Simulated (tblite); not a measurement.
Geometry relaxation of C4H10Si (part 1 of 2)

The run: geometry relaxation of C4H10Si. Method and program: GFN2-xTB geometry optimisation, gas phase (tblite 0.8.0).

It belongs to a series of runs on one base structure; here: Si replaced by C.

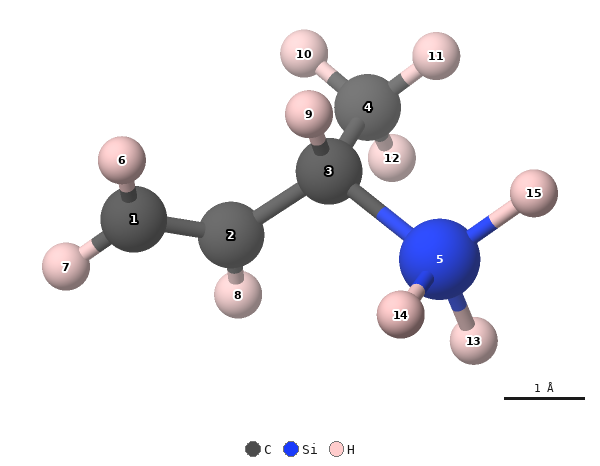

**Figure 1.** The structure as given in the input (ball-and-stick view, seen at a tilt; atoms are numbered from 1 in the order of the input).

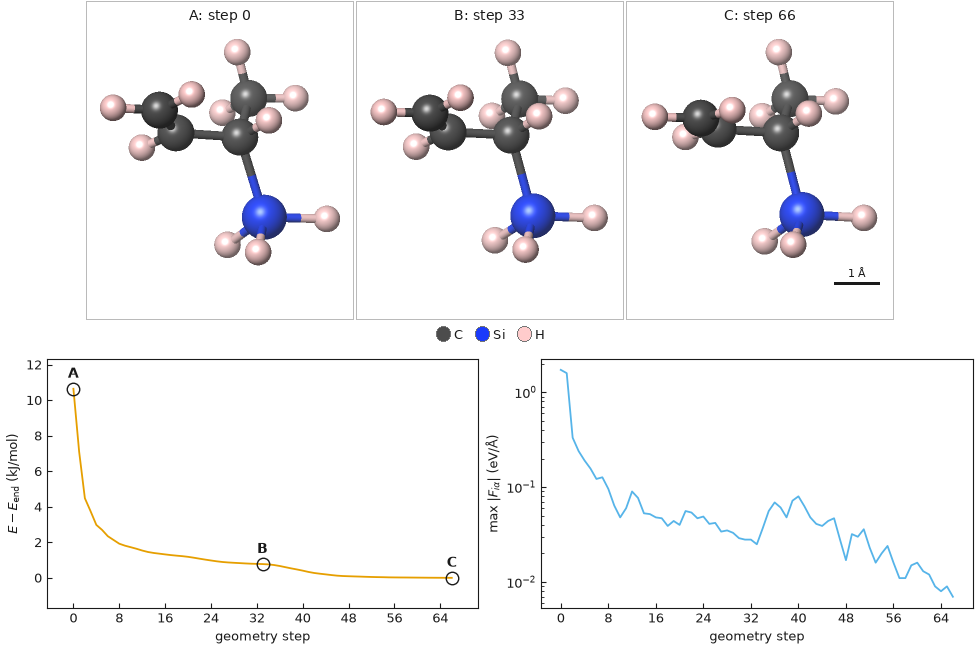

**Figure 2.** Frames of the relaxation (ball-and-stick view, seen at a tilt) above the curves, on which the letters mark them (steps are counted from 0).

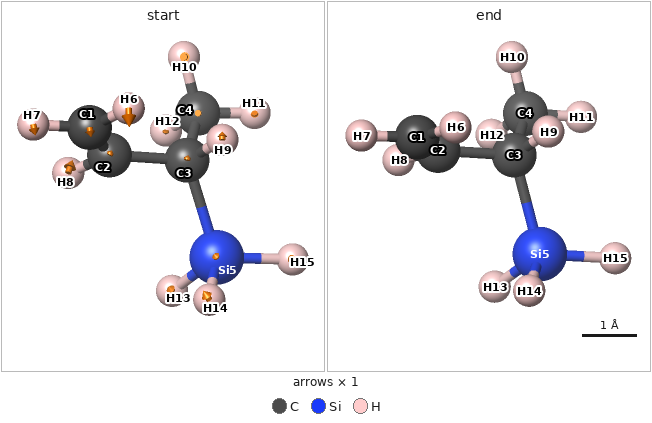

**Figure 3.** Before (left) and after (right) the relaxation, at one scale (ball-and-stick view, seen at a tilt). The orange arrows give the displacements, at true length. Over 66 geometry steps the energy falls by 10.6 kJ/mol. The largest force component goes from 1.7 to 0.007 eV/Å. The atom that moves furthest after the best rigid fit is H6 (0.37 Å). Largest moves by element: H 0.37 Å, C 0.19 Å, Si 0.11 Å. Distances before and after: C1–C2 1.356 → 1.321 Å, C2–C3 1.514 → 1.490 Å, Si5–H13 1.487 → 1.464 Å, Si5–H15 1.483 → 1.465 Å. Among the angles that change: C3–C2–H8 118.8° → 115.1°, C2–C3–Si5 112.4° → 109.0°, Si5–C3–H9 105.2° → 108.4°. (Atoms are counted from 1 in the order of the input.)

The input that produced these results follows, with the program's output.

Input:
```
{"job": {"kind": "relax", "xc": "GFN2-xTB", "basis": "xTB"}, "charge": 0, "multiplicity": 1}
C      2.343400    -0.036100    -0.174600
C      1.062300     0.091400    -0.600600
C     -0.132500    -0.177600     0.290100
C     -0.929900    -1.356800    -0.286800
Si    -1.222200     1.380000     0.540800
H      2.573800    -0.325500     0.840500
H      3.163000     0.161200    -0.854300
H      0.891900     0.377600    -1.622900
H      0.202700    -0.458600     1.293500
H     -0.296000    -2.254100    -0.351700
H     -1.778100    -1.624600     0.367600
H     -1.332700    -1.154700    -1.275500
H     -1.739600     1.858000    -0.768900
H     -0.429600     2.466700     1.171700
H     -2.380900     1.061100     1.409200
```

The first line tells a small driver script what to run in tblite; the rest is the geometry in Å.

Launched with:
```bash
OMP_NUM_THREADS=1 python <driver script> task.json out
```

Log:
```
step      E/eV     max force
  0    -417.67376    2.129
  1    -417.71046    1.681
  2    -417.73763    0.378
  3    -417.74525    0.249
  4    -417.75319    0.195
  5    -417.75611    0.183
  6    -417.75978    0.138
  7    -417.76197    0.136
  8    -417.76416    0.104
  9    -417.76532    0.093
 10    -417.76620    0.070
 11    -417.76711    0.082
 12    -417.76814    0.111
 13    -417.76899    0.095
 14    -417.76956    0.056
 15    -417.76998    0.053
 16    -417.77040    0.053
 17    -417.77080    0.052
 18    -417.77113    0.044
 19    -417.77143    0.048
 20    -417.77182    0.053
 21    -417.77233    0.071
 22    -417.77290    0.071
 23    -417.77344    0.057
 24    -417.77395    0.050
 25    -417.77443    0.053
 26    -417.77483    0.050
 27    -417.77510    0.041
 28    -417.77530    0.039
 29    -417.77548    0.035
 30    -417.77567    0.030
 31    -417.77583    0.029
 32    -417.77593    0.028
 33    -417.77604    0.027
 34    -417.77623    0.041
 35    -417.77660    0.062
 36    -417.77717    0.076
 37    -417.77787    0.071
 38    -417.77856    0.056
 39    -417.77919    0.072
 40    -417.77987    0.081
 41    -417.78063    0.071
 42    -417.78124    0.056
 43    -417.78167    0.048
 44    -417.78205    0.054
 45    -417.78245    0.052
 46    -417.78280    0.048
 47    -417.78302    0.028
 48    -417.78314    0.023
 49    -417.78325    0.034
 50    -417.78335    0.032
 51    -417.78347    0.038
 52    -417.78357    0.026
 53    -417.78365    0.020
 54    -417.78370    0.023
 55    -417.78379    0.025
 56    -417.78383    0.017
 57    -417.78386    0.015
 58    -417.78388    0.013
 59    -417.78391    0.017
 60    -417.78394    0.017
 61    -417.78397    0.014
 62    -417.78400    0.013
 63    -417.78402    0.013
 64    -417.78404    0.010
 65    -417.78406    0.010
 66    -417.78407    0.008
```

Trajectory as extended XYZ (Å, eV, eV/Å), 32 of the 67 frames kept, from step=0 to step=66:
```
15
Properties=species:S:1:pos:R:3:forces:R:3 step=0 energy=-417.67376
C     2.3434   -0.0361   -0.1746   -1.7220   0.2600  -0.7190
C     1.0623    0.0914   -0.6006    1.5310  -0.3430   1.4390
C    -0.1325   -0.1776    0.2901    0.0930   0.0700  -0.5420
C    -0.9299   -1.3568   -0.2868   -0.2090  -0.4530   0.4350
Si   -1.2222    1.3800    0.5408   -0.1810   0.4070  -0.1860
H     2.5738   -0.3255    0.8405    0.0240   0.0550  -0.1780
H     3.1630    0.1612   -0.8543   -0.0890  -0.0760   0.2530
H     0.8919    0.3776   -1.6229   -0.2620   0.0060  -0.0860
H     0.2027   -0.4586    1.2935    0.2440  -0.1180  -0.1140
H    -0.2960   -2.2541   -0.3517   -0.1010   0.3030  -0.0470
H    -1.7781   -1.6246    0.3676    0.3190   0.2270  -0.2190
H    -1.3327   -1.1547   -1.2755    0.0910   0.1340  -0.0170
H    -1.7396    1.8580   -0.7689    0.1460  -0.1410   0.3130
H    -0.4296    2.4667    1.1717   -0.1560  -0.3260  -0.1640
H    -2.3809    1.0611    1.4092    0.2720  -0.0050  -0.1700
15
Properties=species:S:1:pos:R:3:forces:R:3 step=2 energy=-417.73763
C     2.3288   -0.0330   -0.1810   -0.1180   0.0270   0.0550
C     1.0726    0.0873   -0.5819   -0.0580   0.0140  -0.0010
C    -0.1300   -0.1765    0.2806   -0.0640  -0.0230   0.0350
C    -0.9331   -1.3643   -0.2801    0.0350   0.0770  -0.0720
Si   -1.2256    1.3880    0.5364   -0.0040   0.0550  -0.1110
H     2.5735   -0.3234    0.8335    0.0040   0.0540  -0.1680
H     3.1587    0.1592   -0.8474   -0.0920  -0.0350   0.1400
H     0.8868    0.3761   -1.6193   -0.1480  -0.1050   0.3320
H     0.2078   -0.4610    1.2896    0.1290  -0.0390  -0.2070
H    -0.2977   -2.2481   -0.3528    0.0250   0.0570  -0.0280
H    -1.7723   -1.6196    0.3641    0.0110   0.1120   0.0510
H    -1.3301   -1.1520   -1.2746    0.0960   0.0580   0.0930
H    -1.7364    1.8550   -0.7622    0.0550  -0.0500   0.0970
H    -0.4331    2.4592    1.1680   -0.0660  -0.1850  -0.0950
H    -2.3743    1.0609    1.4051    0.1950  -0.0200  -0.1210
15
Properties=species:S:1:pos:R:3:forces:R:3 step=4 energy=-417.75319
C     2.3229   -0.0306   -0.1793   -0.1910   0.0310  -0.0230
C     1.0662    0.0869   -0.5764    0.0500  -0.0150   0.1160
C    -0.1330   -0.1764    0.2799   -0.0440   0.0210   0.0640
C    -0.9317   -1.3615   -0.2808    0.0090   0.0440   0.0320
Si   -1.2253    1.3906    0.5293    0.0830  -0.1570  -0.0190
H     2.5738   -0.3203    0.8245    0.0270  -0.0240   0.1360
H     3.1524    0.1569   -0.8380    0.0210   0.0220  -0.0360
H     0.8758    0.3704   -1.6016   -0.1710   0.0080  -0.0570
H     0.2171   -0.4644    1.2777    0.0880  -0.0500  -0.0070
H    -0.2963   -2.2436   -0.3548    0.0370   0.0120  -0.0140
H    -1.7702   -1.6115    0.3662   -0.0030   0.0710   0.0340
H    -1.3245   -1.1471   -1.2708    0.0130   0.0750  -0.0580
H    -1.7331    1.8519   -0.7569   -0.0250   0.0270  -0.1230
H    -0.4369    2.4474    1.1619    0.0530  -0.0170  -0.0130
H    -2.3616    1.0593    1.3972    0.0540  -0.0500  -0.0300
15
Properties=species:S:1:pos:R:3:forces:R:3 step=6 energy=-417.75978
C     2.3149   -0.0281   -0.1770    0.0890  -0.0070   0.0550
C     1.0602    0.0871   -0.5700   -0.0390   0.0340  -0.0580
C    -0.1360   -0.1761    0.2836    0.0770  -0.0630   0.0430
C    -0.9307   -1.3577   -0.2800   -0.0260  -0.0170  -0.0040
Si   -1.2205    1.3837    0.5235    0.0090   0.0010  -0.0340
H     2.5749   -0.3195    0.8267   -0.0280   0.0010   0.0790
H     3.1485    0.1569   -0.8343   -0.0460   0.0240  -0.0290
H     0.8587    0.3673   -1.5942   -0.1120   0.0210  -0.0750
H     0.2277   -0.4697    1.2716    0.0350  -0.0530   0.1220
H    -0.2935   -2.2397   -0.3567   -0.0060   0.0300   0.0020
H    -1.7691   -1.6024    0.3693   -0.0070   0.0260  -0.0040
H    -1.3203   -1.1396   -1.2717    0.0030   0.0570  -0.0210
H    -1.7325    1.8516   -0.7615   -0.0010   0.0000  -0.0900
H    -0.4354    2.4395    1.1575    0.0780   0.0140  -0.0040
H    -2.3514    1.0549    1.3912   -0.0280  -0.0690   0.0190
15
Properties=species:S:1:pos:R:3:forces:R:3 step=9 energy=-417.76532
C     2.3116   -0.0259   -0.1718    0.0150   0.0120  -0.0250
C     1.0564    0.0894   -0.5692    0.0140  -0.0210  -0.0150
C    -0.1308   -0.1820    0.2921    0.0320   0.0040   0.0220
C    -0.9315   -1.3548   -0.2801    0.0150   0.0180   0.0080
Si   -1.2161    1.3793    0.5156   -0.0210   0.0560   0.0120
H     2.5718   -0.3179    0.8354   -0.0640   0.0400  -0.0540
H     3.1411    0.1599   -0.8341   -0.0070   0.0240   0.0030
H     0.8334    0.3666   -1.5937    0.0210  -0.0050   0.0450
H     0.2398   -0.4799    1.2788   -0.0270  -0.0200   0.0420
H    -0.2924   -2.2343   -0.3584   -0.0420  -0.0210  -0.0090
H    -1.7698   -1.5927    0.3712   -0.0200  -0.0200  -0.0360
H    -1.3161   -1.1269   -1.2733    0.0090   0.0290   0.0430
H    -1.7309    1.8502   -0.7739    0.0460  -0.0480   0.0120
H    -0.4258    2.4336    1.1524    0.0360  -0.0100  -0.0340
H    -2.3451    1.0435    1.3871   -0.0080  -0.0380  -0.0150
15
Properties=species:S:1:pos:R:3:forces:R:3 step=11 energy=-417.76711
C     2.3120   -0.0243   -0.1724   -0.0570   0.0240  -0.0540
C     1.0567    0.0885   -0.5699   -0.0050  -0.0280   0.0600
C    -0.1264   -0.1837    0.2966   -0.0550   0.0370   0.0270
C    -0.9309   -1.3529   -0.2791    0.0110   0.0210   0.0310
Si   -1.2161    1.3817    0.5145    0.0340  -0.0570   0.0390
H     2.5658   -0.3145    0.8351   -0.0200   0.0230  -0.0140
H     3.1386    0.1631   -0.8346    0.0550   0.0290  -0.0190
H     0.8272    0.3665   -1.5918    0.0330  -0.0060   0.0220
H     0.2411   -0.4847    1.2855   -0.0280   0.0100  -0.0260
H    -0.2956   -2.2344   -0.3595   -0.0290  -0.0300  -0.0120
H    -1.7717   -1.5914    0.3688   -0.0150  -0.0120  -0.0210
H    -1.3144   -1.1205   -1.2709    0.0090   0.0320   0.0180
H    -1.7270    1.8461   -0.7778    0.0360  -0.0370   0.0030
H    -0.4192    2.4318    1.1484    0.0250   0.0060  -0.0260
H    -2.3446    1.0367    1.3852    0.0090  -0.0120  -0.0280
15
Properties=species:S:1:pos:R:3:forces:R:3 step=13 energy=-417.76899
C     2.3108   -0.0208   -0.1758   -0.0230   0.0180  -0.0110
C     1.0545    0.0862   -0.5676   -0.0270   0.0180   0.0400
C    -0.1247   -0.1841    0.3038   -0.0570  -0.0170  -0.0010
C    -0.9299   -1.3496   -0.2762   -0.0320  -0.0200   0.0080
Si   -1.2138    1.3813    0.5155    0.0490  -0.0770   0.0270
H     2.5571   -0.3084    0.8329    0.0420   0.0070   0.0240
H     3.1388    0.1689   -0.8360    0.0350   0.0210  -0.0150
H     0.8216    0.3655   -1.5871    0.0070  -0.0050  -0.0220
H     0.2409   -0.4897    1.2917   -0.0110   0.0280  -0.0260
H    -0.3015   -2.2360   -0.3618   -0.0100  -0.0040  -0.0030
H    -1.7750   -1.5905    0.3645   -0.0200  -0.0020   0.0110
H    -1.3114   -1.1101   -1.2664    0.0070   0.0310  -0.0140
H    -1.7191    1.8380   -0.7815    0.0290  -0.0290   0.0050
H    -0.4096    2.4297    1.1415    0.0100   0.0190  -0.0100
H    -2.3431    1.0276    1.3805    0.0010   0.0100  -0.0140
15
Properties=species:S:1:pos:R:3:forces:R:3 step=15 energy=-417.76998
C     2.3094   -0.0179   -0.1776    0.0230   0.0110   0.0310
C     1.0516    0.0863   -0.5649   -0.0010   0.0240  -0.0210
C    -0.1266   -0.1858    0.3073    0.0140  -0.0450  -0.0220
C    -0.9313   -1.3491   -0.2747   -0.0370  -0.0260  -0.0190
Si   -1.2102    1.3775    0.5173    0.0070   0.0060   0.0030
H     2.5552   -0.3045    0.8325    0.0520   0.0120   0.0020
H     3.1400    0.1731   -0.8369   -0.0300   0.0120   0.0130
H     0.8189    0.3645   -1.5851   -0.0090  -0.0060  -0.0130
H     0.2403   -0.4908    1.2934    0.0020   0.0090   0.0110
H    -0.3052   -2.2370   -0.3631   -0.0090   0.0040   0.0010
H    -1.7782   -1.5902    0.3631   -0.0280  -0.0050   0.0170
H    -1.3092   -1.1028   -1.2647   -0.0030   0.0130  -0.0160
H    -1.7130    1.8318   -0.7827    0.0300  -0.0300   0.0180
H    -0.4043    2.4292    1.1371   -0.0020   0.0060  -0.0060
H    -2.3420    1.0235    1.3772   -0.0090   0.0160   0.0030
15
Properties=species:S:1:pos:R:3:forces:R:3 step=17 energy=-417.77080
C     2.3089   -0.0145   -0.1772    0.0150   0.0120   0.0280
C     1.0501    0.0878   -0.5636    0.0220  -0.0200  -0.0280
C    -0.1276   -0.1900    0.3083    0.0400  -0.0040  -0.0080
C    -0.9353   -1.3505   -0.2747   -0.0030   0.0060  -0.0140
Si   -1.2064    1.3742    0.5195   -0.0190   0.0400  -0.0030
H     2.5583   -0.3006    0.8327    0.0350   0.0160  -0.0120
H     3.1394    0.1776   -0.8371   -0.0470   0.0160   0.0170
H     0.8167    0.3633   -1.5851   -0.0060  -0.0060   0.0110
H     0.2397   -0.4907    1.2952    0.0100  -0.0240   0.0110
H    -0.3089   -2.2379   -0.3642   -0.0200  -0.0100  -0.0060
H    -1.7829   -1.5905    0.3632   -0.0160  -0.0010  -0.0070
H    -1.3082   -1.0964   -1.2648   -0.0210  -0.0170  -0.0040
H    -1.7059    1.8246   -0.7824    0.0200  -0.0200   0.0040
H    -0.4003    2.4297    1.1334   -0.0070  -0.0080   0.0000
H    -2.3420    1.0220    1.3749   -0.0050   0.0200   0.0120
15
Properties=species:S:1:pos:R:3:forces:R:3 step=19 energy=-417.77143
C     2.3090   -0.0108   -0.1755   -0.0110   0.0110  -0.0010
C     1.0503    0.0872   -0.5637    0.0080  -0.0440   0.0170
C    -0.1263   -0.1935    0.3091   -0.0040   0.0260   0.0160
C    -0.9387   -1.3512   -0.2752    0.0180   0.0240   0.0060
Si   -1.2041    1.3733    0.5214   -0.0040  -0.0030   0.0020
H     2.5630   -0.2962    0.8327    0.0190   0.0120   0.0090
H     3.1364    0.1828   -0.8367   -0.0020   0.0290  -0.0100
H     0.8146    0.3621   -1.5848    0.0060  -0.0090   0.0140
H     0.2398   -0.4925    1.2975    0.0130  -0.0360  -0.0160
H    -0.3137   -2.2394   -0.3655   -0.0270  -0.0130  -0.0110
H    -1.7878   -1.5908    0.3624    0.0090   0.0130  -0.0270
H    -1.3088   -1.0921   -1.2653   -0.0260  -0.0310   0.0050
H    -1.6985    1.8171   -0.7824    0.0020  -0.0020  -0.0270
H    -0.3971    2.4300    1.1303   -0.0040  -0.0020   0.0120
H    -2.3425    1.0220    1.3738    0.0030   0.0250   0.0140
15
Properties=species:S:1:pos:R:3:forces:R:3 step=21 energy=-417.77233
C     2.3092   -0.0046   -0.1726   -0.0080  -0.0010  -0.0270
C     1.0505    0.0828   -0.5627   -0.0170  -0.0100   0.0560
C    -0.1245   -0.1966    0.3115   -0.0480  -0.0030   0.0210
C    -0.9420   -1.3502   -0.2757    0.0050   0.0020   0.0090
Si   -1.2014    1.3723    0.5237    0.0180  -0.0420  -0.0050
H     2.5714   -0.2887    0.8333   -0.0060   0.0110   0.0260
H     3.1314    0.1929   -0.8369    0.0470   0.0370  -0.0380
H     0.8119    0.3592   -1.5826    0.0200  -0.0200   0.0090
H     0.2414   -0.4987    1.2992    0.0090  -0.0350  -0.0270
H    -0.3229   -2.2425   -0.3684   -0.0160   0.0000  -0.0070
H    -1.7937   -1.5897    0.3588    0.0200   0.0270  -0.0160
H    -1.3120   -1.0889   -1.2653   -0.0150  -0.0190   0.0040
H    -1.6880    1.8065   -0.7850   -0.0160   0.0150  -0.0420
H    -0.3930    2.4298    1.1271    0.0000   0.0090   0.0230
H    -2.3427    1.0244    1.3736    0.0070   0.0270   0.0150
15
Properties=species:S:1:pos:R:3:forces:R:3 step=23 energy=-417.77344
C     2.3098    0.0034   -0.1699    0.0270  -0.0110  -0.0230
C     1.0497    0.0768   -0.5583   -0.0040   0.0460   0.0330
C    -0.1248   -0.2016    0.3155   -0.0170  -0.0470   0.0000
C    -0.9463   -1.3489   -0.2765   -0.0240  -0.0320  -0.0110
Si   -1.1971    1.3692    0.5259    0.0120  -0.0120  -0.0230
H     2.5825   -0.2776    0.8351   -0.0340   0.0210   0.0000
H     3.1272    0.2088   -0.8390    0.0330   0.0260  -0.0230
H     0.8097    0.3535   -1.5782    0.0220  -0.0320   0.0120
H     0.2445   -0.5097    1.2994   -0.0100  -0.0340   0.0020
H    -0.3359   -2.2466   -0.3728    0.0110   0.0050   0.0010
H    -1.8005   -1.5863    0.3537   -0.0070   0.0200   0.0270
H    -1.3174   -1.0864   -1.2653    0.0030   0.0100  -0.0080
H    -1.6752    1.7935   -0.7907   -0.0180   0.0180  -0.0160
H    -0.3885    2.4298    1.1248   -0.0040  -0.0010   0.0200
H    -2.3421    1.0302    1.3745    0.0110   0.0240   0.0100
15
Properties=species:S:1:pos:R:3:forces:R:3 step=26 energy=-417.77483
C     2.3133    0.0111   -0.1697    0.0110   0.0160   0.0090
C     1.0499    0.0748   -0.5503    0.0230   0.0000  -0.0370
C    -0.1260   -0.2117    0.3196    0.0420  -0.0020  -0.0130
C    -0.9536   -1.3510   -0.2788   -0.0060  -0.0040  -0.0050
Si   -1.1915    1.3651    0.5252   -0.0020   0.0190  -0.0120
H     2.5905   -0.2628    0.8366   -0.0140   0.0200  -0.0180
H     3.1260    0.2291   -0.8435   -0.0180  -0.0030   0.0250
H     0.8102    0.3432   -1.5720   -0.0040  -0.0110  -0.0100
H     0.2457   -0.5268    1.2998   -0.0370  -0.0260   0.0210
H    -0.3484   -2.2513   -0.3774    0.0070  -0.0150   0.0030
H    -1.8090   -1.5803    0.3518   -0.0180  -0.0090   0.0280
H    -1.3233   -1.0832   -1.2666    0.0090   0.0150  -0.0080
H    -1.6640    1.7822   -0.7984   -0.0050   0.0090   0.0290
H    -0.3848    2.4289    1.1250   -0.0100  -0.0270  -0.0030
H    -2.3396    1.0407    1.3769    0.0200   0.0160  -0.0080
15
Properties=species:S:1:pos:R:3:forces:R:3 step=28 energy=-417.77530
C     2.3151    0.0149   -0.1696   -0.0180   0.0240   0.0040
C     1.0513    0.0743   -0.5493    0.0000  -0.0350  -0.0180
C    -0.1242   -0.2158    0.3204   -0.0010   0.0120  -0.0030
C    -0.9566   -1.3522   -0.2796    0.0130   0.0120   0.0100
Si   -1.1892    1.3642    0.5243    0.0140  -0.0160   0.0010
H     2.5919   -0.2562    0.8363    0.0040   0.0110   0.0120
H     3.1252    0.2364   -0.8439    0.0070   0.0000   0.0120
H     0.8102    0.3389   -1.5711   -0.0090  -0.0010  -0.0270
H     0.2435   -0.5344    1.3017   -0.0270  -0.0070  -0.0050
H    -0.3525   -2.2538   -0.3788   -0.0140  -0.0040   0.0020
H    -1.8130   -1.5787    0.3528    0.0160  -0.0040  -0.0060
H    -1.3246   -1.0807   -1.2676    0.0070   0.0000   0.0090
H    -1.6603    1.7788   -0.7996   -0.0090   0.0140   0.0160
H    -0.3836    2.4272    1.1248    0.0030  -0.0140   0.0000
H    -2.3375    1.0451    1.3772    0.0140   0.0090  -0.0080
```

Run time: the GFN2-xTB geometry optimisation behind this (15 atoms in its input) took 0.53 s on one thread of Arm Neoverse N1, with a peak memory of 0.18 GiB. The host was shared with other jobs, which can slow a run.
